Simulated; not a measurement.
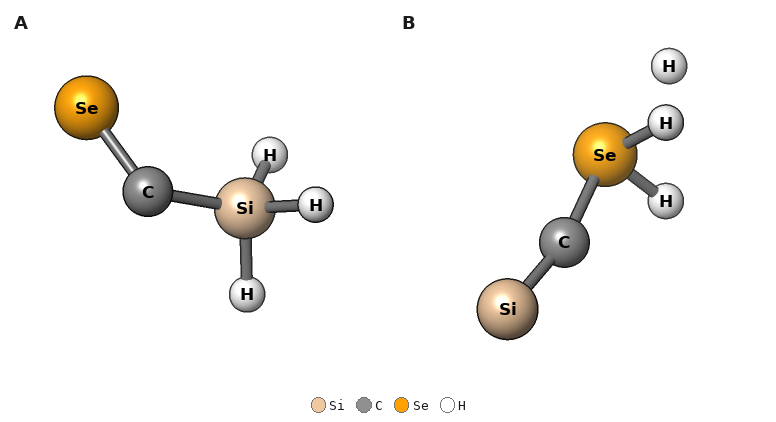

2 stationary structures of one formula. State: charge −1, singlet. Geometries: PBE0-D4/def2-TZVPD. Electronic energies: B3LYP-D4/def2-TZVPPD, without zero-point energy. No frequency run is at hand to confirm each as a minimum.

**Which structure is the most stable?**

A is lowest (Cs); B lies 87.8 kcal/mol above it.

Give E(B) − E(A) in kcal/mol at these levels too: RHF-CCSD(T) (frozen core)/def2-TZVPPD; r2SCAN-D4/def2-TZVPPD; ωB97M-V/def2-TZVPPD; PBE0-D4/def2-TZVPPD; PBE-D4/def2-TZVPPD; B3LYP-D4/def2-TZVPPD; PBE0-D4/def2-TZVPD.

| level | E(B) − E(A) (kcal/mol) |
| --- | --- |
| RHF-CCSD(T) (frozen core)/def2-TZVPPD | +87.6 |
| r2SCAN-D4/def2-TZVPPD | +85.9 |
| ωB97M-V/def2-TZVPPD | +91.0 |
| PBE0-D4/def2-TZVPPD | +86.5 |
| PBE-D4/def2-TZVPPD | +79.8 |
| B3LYP-D4/def2-TZVPPD | +87.8 |
| PBE0-D4/def2-TZVPD | +86.7 |

Run times: 14 timed runs behind this (inputs of 6 atoms) took 2.5 to 84 s of wall time each (median 6 s), on 2 threads of Arm Neoverse V2. The hosts were shared with other jobs. The program was a development build.
